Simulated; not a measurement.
# An F vacancy in rutile ZnF2, 71 atoms, charge +1, part 2 of 2

PAW. The steps go on from the part before.

## Step 3: HSE06 on the final geometry

in.yaml

```yaml
crystal:
  lattice:
    - [9.434236, 0.000000, 0.000000]
    - [0.000000, 9.434236, 0.000000]
    - [0.000000, 0.000000, 9.385863]
  atoms:
    - { symbol: Zn, position: [0.994310, 0.005948, 0.000124] }
    - { symbol: Zn, position: [0.005359, 0.994822, 0.331551] }
    - { symbol: Zn, position: [0.005434, 0.994797, 0.668719] }
    - { symbol: Zn, position: [0.000487, 0.498492, 0.000146] }
    - { symbol: Zn, position: [0.000836, 0.500103, 0.333853] }
    - { symbol: Zn, position: [0.000804, 0.500131, 0.666438] }
    - { symbol: Zn, position: [0.501618, 0.999625, 0.000220] }
    - { symbol: Zn, position: [0.500080, 0.999339, 0.333935] }
    - { symbol: Zn, position: [0.500018, 0.999301, 0.666504] }
    - { symbol: Zn, position: [0.503860, 0.496364, 0.000181] }
    - { symbol: Zn, position: [0.487018, 0.513141, 0.318970] }
    - { symbol: Zn, position: [0.486986, 0.513154, 0.681329] }
    - { symbol: Zn, position: [0.251231, 0.248965, 0.166746] }
    - { symbol: Zn, position: [0.250580, 0.248780, 0.500204] }
    - { symbol: Zn, position: [0.251238, 0.248979, 0.833621] }
    - { symbol: Zn, position: [0.246156, 0.754007, 0.164644] }
    - { symbol: Zn, position: [0.252026, 0.748221, 0.500133] }
    - { symbol: Zn, position: [0.246082, 0.753901, 0.835659] }
    - { symbol: Zn, position: [0.748887, 0.251238, 0.168045] }
    - { symbol: Zn, position: [0.766640, 0.233674, 0.500127] }
    - { symbol: Zn, position: [0.748824, 0.251187, 0.832183] }
    - { symbol: Zn, position: [0.751229, 0.748987, 0.166702] }
    - { symbol: Zn, position: [0.751331, 0.749555, 0.500146] }
    - { symbol: Zn, position: [0.751251, 0.749033, 0.833566] }
    - { symbol: F, position: [0.150478, 0.152660, 0.000214] }
    - { symbol: F, position: [0.154688, 0.151778, 0.332956] }
    - { symbol: F, position: [0.154707, 0.151723, 0.667440] }
    - { symbol: F, position: [0.147279, 0.653952, 0.000241] }
    - { symbol: F, position: [0.157939, 0.648363, 0.334082] }
    - { symbol: F, position: [0.157848, 0.648440, 0.666215] }
    - { symbol: F, position: [0.651558, 0.154203, 0.000152] }
    - { symbol: F, position: [0.648162, 0.160094, 0.340763] }
    - { symbol: F, position: [0.648256, 0.160001, 0.659702] }
    - { symbol: F, position: [0.653597, 0.650347, 0.000142] }
    - { symbol: F, position: [0.651472, 0.643351, 0.336463] }
    - { symbol: F, position: [0.651488, 0.643466, 0.663962] }
    - { symbol: F, position: [0.349731, 0.346742, 0.000197] }
    - { symbol: F, position: [0.356618, 0.348840, 0.336420] }
    - { symbol: F, position: [0.356550, 0.348780, 0.663876] }
    - { symbol: F, position: [0.346029, 0.852930, 0.000113] }
    - { symbol: F, position: [0.351579, 0.842434, 0.333990] }
    - { symbol: F, position: [0.351619, 0.842303, 0.666264] }
    - { symbol: F, position: [0.845864, 0.348684, 0.000036] }
    - { symbol: F, position: [0.839886, 0.352156, 0.340543] }
    - { symbol: F, position: [0.839720, 0.352275, 0.659566] }
    - { symbol: F, position: [0.847449, 0.849856, 0.000099] }
    - { symbol: F, position: [0.848175, 0.845713, 0.332928] }
    - { symbol: F, position: [0.848236, 0.845707, 0.667293] }
    - { symbol: F, position: [0.098329, 0.400345, 0.168597] }
    - { symbol: F, position: [0.097761, 0.399318, 0.500182] }
    - { symbol: F, position: [0.098398, 0.400376, 0.831703] }
    - { symbol: F, position: [0.096537, 0.903449, 0.164181] }
    - { symbol: F, position: [0.101432, 0.898573, 0.500111] }
    - { symbol: F, position: [0.096540, 0.903366, 0.836114] }
    - { symbol: F, position: [0.596308, 0.403700, 0.170871] }
    - { symbol: F, position: [0.596186, 0.403709, 0.829421] }
    - { symbol: F, position: [0.599694, 0.901652, 0.168613] }
    - { symbol: F, position: [0.600467, 0.902004, 0.500200] }
    - { symbol: F, position: [0.599658, 0.901673, 0.831784] }
    - { symbol: F, position: [0.404244, 0.098613, 0.168117] }
    - { symbol: F, position: [0.400852, 0.095541, 0.500234] }
    - { symbol: F, position: [0.404154, 0.098538, 0.832324] }
    - { symbol: F, position: [0.397454, 0.602972, 0.155701] }
    - { symbol: F, position: [0.412623, 0.587690, 0.500167] }
    - { symbol: F, position: [0.397292, 0.602832, 0.844604] }
    - { symbol: F, position: [0.900007, 0.100227, 0.171253] }
    - { symbol: F, position: [0.911504, 0.089125, 0.500145] }
    - { symbol: F, position: [0.900124, 0.100266, 0.828989] }
    - { symbol: F, position: [0.901650, 0.596106, 0.168061] }
    - { symbol: F, position: [0.904655, 0.599387, 0.500125] }
    - { symbol: F, position: [0.901793, 0.596206, 0.832231] }
  symmetry: { detect: false }
kpoints:
  mp_grid: { grid: [1, 1, 1], shift: [0.25, 0.25, 0.25] }
hamiltonian:
  xc: hse06
total_charge: 1
scf:
  occupations: { method: fermi_dirac, width: 0.01 }
output:
  forces: true
  eigenvalues: true
  populations: true
  charged_corrections: { epsilon: 9 }
  eigenstates: { kpoints: [[0.25, 0.25, 0.25]], e_range: [-6.0, 6.0], localisation: true }
```

Launch:

```bash
dft run in.yaml --threads 8 --pin off --max-ram 118750MiB --runs-dir r --events-out ev --progress --plain --backend cuda --devices 0, --max-vram 170GiB
```

From the report of the run (the log itself wasn't saved):

| item | value |
| --- | --- |
| plane waves | 16327 |
| k points | 1 |
| bands | 379 |
| electrons | 616 |
| SCF iterations | 16 |
| outer exchange loops | 2 |
| free energy (eV) | -117683.1448 |
| E at zero smearing (eV) | -117683.1448 |
| Fermi energy (eV) | 4.980 |
| largest force (eV/Å) | 0.073 on atom 67 |
| monopole term (eV) | 0.241 |

It took 16 s on 1 × NVIDIA GB200 with 8 threads of Arm Neoverse-V2, shared host; peak host memory 3.3 GiB.

Spacing of the frontier levels at the single k point (¼, ¼, ¼): 6.47 eV (1.746 to 8.214 eV).

Frontier states and how far they spread:

| level (eV) | spin | filling | atoms sharing it | main element | its share | largest atom |
| --- | --- | --- | --- | --- | --- | --- |
| -0.29 | both | 2.00 | 51.0 | F | 0.65 | – |
| -0.25 | both | 2.00 | 53.1 | F | 0.64 | – |
| -0.22 | both | 2.00 | 30.2 | F | 0.64 | – |
| -0.14 | both | 2.00 | 30.0 | F | 0.65 | – |
| -0.12 | both | 2.00 | 49.0 | F | 0.62 | – |
| -0.10 | both | 2.00 | 40.5 | F | 0.64 | – |
| 0.00 | both | 2.00 | 31.9 | F | 0.66 | – |
| 6.47 | both | 0.00 | 42.9 | F | 0.55 | – |

The largest force by HSE06 is only 0.07 eV/Å (on F67), so the positions lie close to this level's own in this cell.

## Step 4: The band

Edit in.yaml of step 3 so:

```diff
@@ -81,3 +81,3 @@
 hamiltonian:
-  xc: hse06
+  xc: pbesol
 total_charge: 1
@@ -85,7 +85,78 @@
   occupations: { method: fermi_dirac, width: 0.01 }
-output:
-  forces: true
-  eigenvalues: true
-  populations: true
-  charged_corrections: { epsilon: 9 }
-  eigenstates: { kpoints: [[0.25, 0.25, 0.25]], e_range: [-6.0, 6.0], localisation: true }
+neb:
+  images: 5
+  f_tol: 0.06
+  max_iterations: 90
+  relax_end_points: true
+  final_atoms:
+    - { symbol: Zn, position: [0.994310, 0.005948, 0.000124] }
+    - { symbol: Zn, position: [0.005359, 0.994822, 0.331551] }
+    - { symbol: Zn, position: [0.005434, 0.994797, 0.668719] }
+    - { symbol: Zn, position: [0.000487, 0.498492, 0.000146] }
+    - { symbol: Zn, position: [0.000836, 0.500103, 0.333853] }
+    - { symbol: Zn, position: [0.000804, 0.500131, 0.666438] }
+    - { symbol: Zn, position: [0.501618, 0.999625, 0.000220] }
+    - { symbol: Zn, position: [0.500080, 0.999339, 0.333935] }
+    - { symbol: Zn, position: [0.500018, 0.999301, 0.666504] }
+    - { symbol: Zn, position: [0.503860, 0.496364, 0.000181] }
+    - { symbol: Zn, position: [0.487018, 0.513141, 0.318970] }
+    - { symbol: Zn, position: [0.486986, 0.513154, 0.681329] }
+    - { symbol: Zn, position: [0.251231, 0.248965, 0.166746] }
+    - { symbol: Zn, position: [0.250580, 0.248780, 0.500204] }
+    - { symbol: Zn, position: [0.251238, 0.248979, 0.833621] }
+    - { symbol: Zn, position: [0.246156, 0.754007, 0.164644] }
+    - { symbol: Zn, position: [0.252026, 0.748221, 0.500133] }
+    - { symbol: Zn, position: [0.246082, 0.753901, 0.835659] }
+    - { symbol: Zn, position: [0.748887, 0.251238, 0.168045] }
+    - { symbol: Zn, position: [0.766640, 0.233674, 0.500127] }
+    - { symbol: Zn, position: [0.748824, 0.251187, 0.832183] }
+    - { symbol: Zn, position: [0.751229, 0.748987, 0.166702] }
+    - { symbol: Zn, position: [0.751331, 0.749555, 0.500146] }
+    - { symbol: Zn, position: [0.751251, 0.749033, 0.833566] }
+    - { symbol: F, position: [0.150478, 0.152660, 0.000214] }
+    - { symbol: F, position: [0.154688, 0.151778, 0.332956] }
+    - { symbol: F, position: [0.154707, 0.151723, 0.667440] }
+    - { symbol: F, position: [0.147279, 0.653952, 0.000241] }
+    - { symbol: F, position: [0.157939, 0.648363, 0.334082] }
+    - { symbol: F, position: [0.157848, 0.648440, 0.666215] }
+    - { symbol: F, position: [0.651558, 0.154203, 0.000152] }
+    - { symbol: F, position: [0.648162, 0.160094, 0.340763] }
+    - { symbol: F, position: [0.648256, 0.160001, 0.659702] }
+    - { symbol: F, position: [0.653597, 0.650347, 0.000142] }
+    - { symbol: F, position: [0.651472, 0.643351, 0.336463] }
+    - { symbol: F, position: [0.651488, 0.643466, 0.663962] }
+    - { symbol: F, position: [0.349731, 0.346742, 0.000197] }
+    - { symbol: F, position: [0.356618, 0.348840, 0.336420] }
+    - { symbol: F, position: [0.356550, 0.348780, 0.663876] }
+    - { symbol: F, position: [0.346029, 0.852930, 0.000113] }
+    - { symbol: F, position: [0.351579, 0.842434, 0.333990] }
+    - { symbol: F, position: [0.351619, 0.842303, 0.666264] }
+    - { symbol: F, position: [0.845864, 0.348684, 0.000036] }
+    - { symbol: F, position: [0.839886, 0.352156, 0.340543] }
+    - { symbol: F, position: [0.839720, 0.352275, 0.659566] }
+    - { symbol: F, position: [0.847449, 0.849856, 0.000099] }
+    - { symbol: F, position: [0.848175, 0.845713, 0.332928] }
+    - { symbol: F, position: [0.848236, 0.845707, 0.667293] }
+    - { symbol: F, position: [0.098329, 0.400345, 0.168597] }
+    - { symbol: F, position: [0.097761, 0.399318, 0.500182] }
+    - { symbol: F, position: [0.098398, 0.400376, 0.831703] }
+    - { symbol: F, position: [0.096537, 0.903449, 0.164181] }
+    - { symbol: F, position: [0.101432, 0.898573, 0.500111] }
+    - { symbol: F, position: [0.096540, 0.903366, 0.836114] }
+    - { symbol: F, position: [0.596308, 0.403700, 0.170871] }
+    - { symbol: F, position: [0.596186, 0.403709, 0.829421] }
+    - { symbol: F, position: [0.599694, 0.901652, 0.168613] }
+    - { symbol: F, position: [0.600467, 0.902004, 0.500200] }
+    - { symbol: F, position: [0.599658, 0.901673, 0.831784] }
+    - { symbol: F, position: [0.404244, 0.098613, 0.168117] }
+    - { symbol: F, position: [0.400852, 0.095541, 0.500234] }
+    - { symbol: F, position: [0.404154, 0.098538, 0.832324] }
+    - { symbol: F, position: [0.397454, 0.602972, 0.155701] }
+    - { symbol: F, position: [0.598080, 0.401920, 0.500000] }
+    - { symbol: F, position: [0.397292, 0.602832, 0.844604] }
+    - { symbol: F, position: [0.900007, 0.100227, 0.171253] }
+    - { symbol: F, position: [0.911504, 0.089125, 0.500145] }
+    - { symbol: F, position: [0.900124, 0.100266, 0.828989] }
+    - { symbol: F, position: [0.901650, 0.596106, 0.168061] }
+    - { symbol: F, position: [0.904655, 0.599387, 0.500125] }
+    - { symbol: F, position: [0.901793, 0.596206, 0.832231] }
```

Launch:

```bash
dft run in.yaml --threads 8 --pin off --max-ram 118750MiB --runs-dir r --events-out ev --progress --plain --backend cuda --devices 0, --max-vram 170GiB
```

From the report of the run (the log itself wasn't saved):

| item | value |
| --- | --- |
| plane waves | 16327 |
| k points | 1 |
| bands | 379 |
| electrons | 616 |
| SCF iterations of the last step | 6 |
| free energy (eV) | -116397.8430 |
| E at zero smearing (eV) | -116397.8430 |
| Fermi energy (eV) | 5.494 |
| largest force (eV/Å) | 0.020 on atom 12 |

Run time: 18 s. Hardware: 1 × NVIDIA GB200 with 8 threads of Arm Neoverse-V2, shared host; peak host memory 2.4 GiB.

Images of the final band:

| image | path (Å) | energy (eV) | F64: x | y | z (Å) |
| --- | --- | --- | --- | --- | --- |
| 0 | 0.00 | 0.000 | 3.893 | 5.544 | 4.694 |
| 1 | 0.45 | 0.127 | 4.120 | 5.316 | 4.694 |
| 2 | 0.90 | 0.368 | 4.408 | 5.028 | 4.694 |
| 3 | 1.36 | 0.503 | 4.720 | 4.716 | 4.694 |
| 4 | 1.81 | 0.369 | 5.032 | 4.403 | 4.694 |
| 5 | 2.26 | 0.126 | 5.320 | 4.115 | 4.694 |
| 6 | 2.71 | 0.000 | 5.548 | 3.888 | 4.694 |

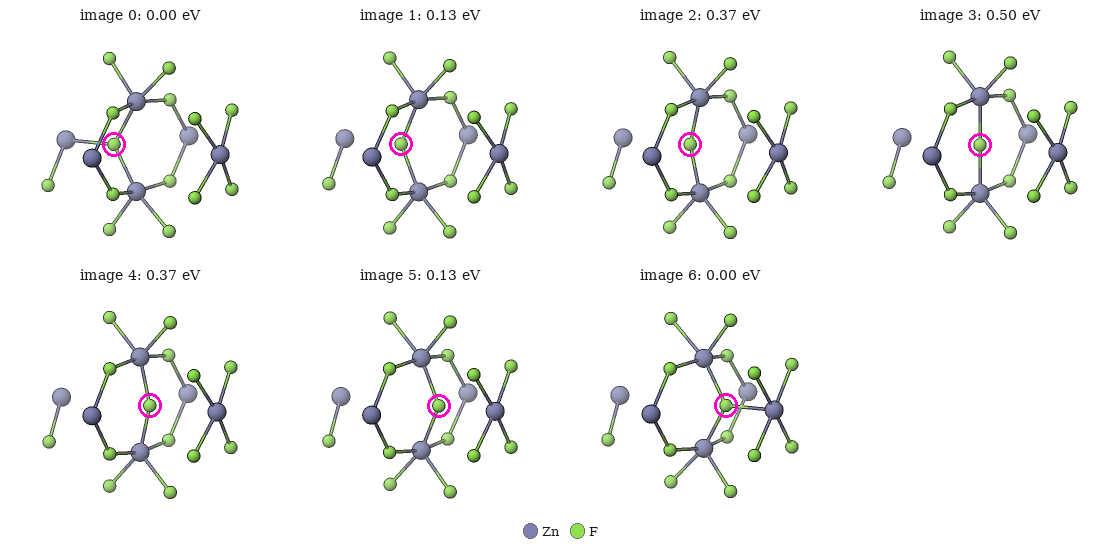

The atoms about the path in each image; F64 is ringed.

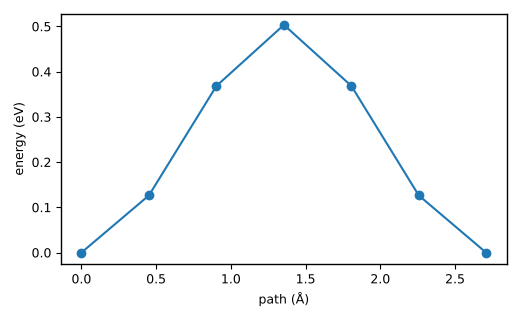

Energy along the path.

At the highest image the nearest atoms to F64 are Zn11 at 1.83 Å, Zn12 at 1.83 Å, F35 at 2.60 Å, F39 at 2.60 Å, F36 at 2.60 Å.

The barrier read from these images is 0.50 eV, at the single k point (¼, ¼, ¼) in a cell of 71 atoms.

## Step 5: HSE06 on the same atoms

in.yaml

```yaml
crystal:
  lattice:
    - [9.434236, 0.000000, 0.000000]
    - [0.000000, 9.434236, 0.000000]
    - [0.000000, 0.000000, 9.385863]
  atoms:
    - { symbol: Zn, position: [0.000301, 0.999859, 0.000156] }
    - { symbol: Zn, position: [0.000314, 0.999841, 0.331723] }
    - { symbol: Zn, position: [0.000314, 0.999836, 0.668588] }
    - { symbol: Zn, position: [0.000309, 0.499840, 0.000154] }
    - { symbol: Zn, position: [0.000294, 0.499864, 0.333822] }
    - { symbol: Zn, position: [0.000290, 0.499863, 0.666487] }
    - { symbol: Zn, position: [0.500305, 0.999838, 0.000157] }
    - { symbol: Zn, position: [0.500298, 0.999863, 0.333824] }
    - { symbol: Zn, position: [0.500292, 0.999863, 0.666489] }
    - { symbol: Zn, position: [0.500235, 0.499929, 0.000157] }
    - { symbol: Zn, position: [0.500379, 0.499769, 0.305120] }
    - { symbol: Zn, position: [0.500383, 0.499770, 0.695193] }
    - { symbol: Zn, position: [0.247902, 0.247454, 0.166318] }
    - { symbol: Zn, position: [0.252271, 0.251834, 0.500162] }
    - { symbol: Zn, position: [0.247906, 0.247461, 0.833995] }
    - { symbol: Zn, position: [0.247685, 0.752471, 0.166257] }
    - { symbol: Zn, position: [0.240561, 0.759596, 0.500155] }
    - { symbol: Zn, position: [0.247674, 0.752458, 0.834053] }
    - { symbol: Zn, position: [0.752937, 0.247227, 0.166245] }
    - { symbol: Zn, position: [0.760069, 0.240110, 0.500155] }
    - { symbol: Zn, position: [0.752921, 0.247208, 0.834064] }
    - { symbol: Zn, position: [0.752701, 0.752254, 0.166316] }
    - { symbol: Zn, position: [0.748310, 0.747871, 0.500150] }
    - { symbol: Zn, position: [0.752707, 0.752262, 0.833994] }
    - { symbol: F, position: [0.150552, 0.150075, 0.000184] }
    - { symbol: F, position: [0.151862, 0.151357, 0.334848] }
    - { symbol: F, position: [0.151859, 0.151351, 0.665518] }
    - { symbol: F, position: [0.150458, 0.653380, 0.000186] }
    - { symbol: F, position: [0.163310, 0.645518, 0.339033] }
    - { symbol: F, position: [0.163297, 0.645532, 0.661345] }
    - { symbol: F, position: [0.653927, 0.149903, 0.000187] }
    - { symbol: F, position: [0.645985, 0.162859, 0.339034] }
    - { symbol: F, position: [0.646003, 0.162839, 0.661354] }
    - { symbol: F, position: [0.652918, 0.652483, 0.000180] }
    - { symbol: F, position: [0.652811, 0.652296, 0.327657] }
    - { symbol: F, position: [0.652817, 0.652302, 0.672706] }
    - { symbol: F, position: [0.347627, 0.347281, 0.000131] }
    - { symbol: F, position: [0.347822, 0.347374, 0.327620] }
    - { symbol: F, position: [0.347826, 0.347373, 0.672638] }
    - { symbol: F, position: [0.346727, 0.849730, 0.000126] }
    - { symbol: F, position: [0.354579, 0.836898, 0.338958] }
    - { symbol: F, position: [0.354592, 0.836886, 0.661284] }
    - { symbol: F, position: [0.850207, 0.346269, 0.000122] }
    - { symbol: F, position: [0.837266, 0.354202, 0.338951] }
    - { symbol: F, position: [0.837245, 0.354220, 0.661285] }
    - { symbol: F, position: [0.850043, 0.849642, 0.000128] }
    - { symbol: F, position: [0.848751, 0.848342, 0.334800] }
    - { symbol: F, position: [0.848752, 0.848342, 0.665456] }
    - { symbol: F, position: [0.095080, 0.400002, 0.168305] }
    - { symbol: F, position: [0.096218, 0.399525, 0.500159] }
    - { symbol: F, position: [0.095093, 0.400012, 0.832006] }
    - { symbol: F, position: [0.098603, 0.901503, 0.168121] }
    - { symbol: F, position: [0.095291, 0.904806, 0.500154] }
    - { symbol: F, position: [0.098609, 0.901504, 0.832192] }
    - { symbol: F, position: [0.602013, 0.398069, 0.158050] }
    - { symbol: F, position: [0.602024, 0.398081, 0.842265] }
    - { symbol: F, position: [0.600105, 0.905024, 0.168298] }
    - { symbol: F, position: [0.600577, 0.903879, 0.500153] }
    - { symbol: F, position: [0.600115, 0.905038, 0.832010] }
    - { symbol: F, position: [0.400492, 0.094674, 0.168274] }
    - { symbol: F, position: [0.400023, 0.095820, 0.500159] }
    - { symbol: F, position: [0.400502, 0.094689, 0.832044] }
    - { symbol: F, position: [0.398587, 0.601600, 0.158182] }
    - { symbol: F, position: [0.500347, 0.499842, 0.500157] }
    - { symbol: F, position: [0.398596, 0.601609, 0.842127] }
    - { symbol: F, position: [0.902003, 0.098187, 0.168145] }
    - { symbol: F, position: [0.905320, 0.094904, 0.500155] }
    - { symbol: F, position: [0.902011, 0.098192, 0.832168] }
    - { symbol: F, position: [0.905509, 0.599695, 0.168269] }
    - { symbol: F, position: [0.904368, 0.600169, 0.500151] }
    - { symbol: F, position: [0.905524, 0.599707, 0.832035] }
  symmetry: { detect: false }
kpoints:
  mp_grid: { grid: [1, 1, 1], shift: [0.25, 0.25, 0.25] }
hamiltonian:
  xc: hse06
total_charge: 1
scf:
  occupations: { method: fermi_dirac, width: 0.01 }
output:
  forces: true
  eigenvalues: true
  populations: true
  charged_corrections: { epsilon: 9 }
  eigenstates: { kpoints: [[0.25, 0.25, 0.25]], e_range: [-6.0, 6.0], localisation: true }
```

Launch:

```bash
dft run in.yaml --threads 8 --pin off --max-ram 118750MiB --runs-dir r --events-out ev --progress --plain --backend cuda --devices 0, --max-vram 170GiB
```

Only the run's report was kept, not its log:

| item | value |
| --- | --- |
| plane waves | 16327 |
| k points | 1 |
| bands | 379 |
| electrons | 616 |
| SCF iterations | 16 |
| outer exchange loops | 2 |
| free energy (eV) | -117682.6147 |
| E at zero smearing (eV) | -117682.6147 |
| Fermi energy (eV) | 5.077 |
| largest force (eV/Å) | 0.063 on atom 53 |
| monopole term (eV) | 0.241 |

Wall time 16 s (1 × NVIDIA GB200 with 8 threads of Arm Neoverse-V2, shared host); peak host memory 3.3 GiB.

At the single k point (¼, ¼, ¼) the filled levels end at 1.801 eV and the empty ones begin at 8.353 eV, a spacing of 6.55 eV.

The states next to the gap (eigenstates.tsv), from the top filled level:

| level (eV) | spin | filling | atoms sharing it | main element | its share | largest atom |
| --- | --- | --- | --- | --- | --- | --- |
| -0.31 | both | 2.00 | 23.1 | F | 0.64 | – |
| -0.31 | both | 2.00 | 40.2 | F | 0.65 | – |
| -0.25 | both | 2.00 | 26.6 | F | 0.64 | – |
| -0.24 | both | 2.00 | 38.3 | F | 0.63 | – |
| -0.16 | both | 2.00 | 46.6 | F | 0.62 | – |
| -0.09 | both | 2.00 | 42.7 | F | 0.65 | – |
| 0.00 | both | 2.00 | 31.1 | F | 0.66 | – |
| 6.55 | both | 0.00 | 61.4 | F | 0.58 | – |

## Step 6: Results

This closing draws on all 2 parts.

| level | time | top filled to lowest empty (eV) |
| --- | --- | --- |
| PBEsol, relaxation | 3.6 s (GPU) | 3.92 |
| HSE06 | 16 s (GPU) | 6.47 |
| HSE06, at the band's top | 16 s (GPU) | 6.55 |

```
                   quantity                             value
                 relaxation  4 recorded steps, 1.14 eV gained
              largest shift                     0.24 Å (Zn12)
barrier forwards, backwards                     0.50, 0.50 eV
                       jump                       F by 2.34 Å
            band iterations                                 5
    top less start by HSE06                           0.53 eV
```

**In words.** Relaxation gains 1.14 eV, with shifts up to 0.24 Å (Zn12). The PBEsol barrier is 0.50 eV forwards and 0.50 eV back, about 19 times kT at 300 K, without charge corrections. The cell's size and k points aren't converged for it. The top is a first-order saddle. On the same two geometries HSE06 gives 0.53 eV. At the same k points, PBEsol gives a spacing 2.54 eV smaller than the 6.47 eV of HSE06. In a defect cell this spacing can involve defect levels, so it need not be the gap.
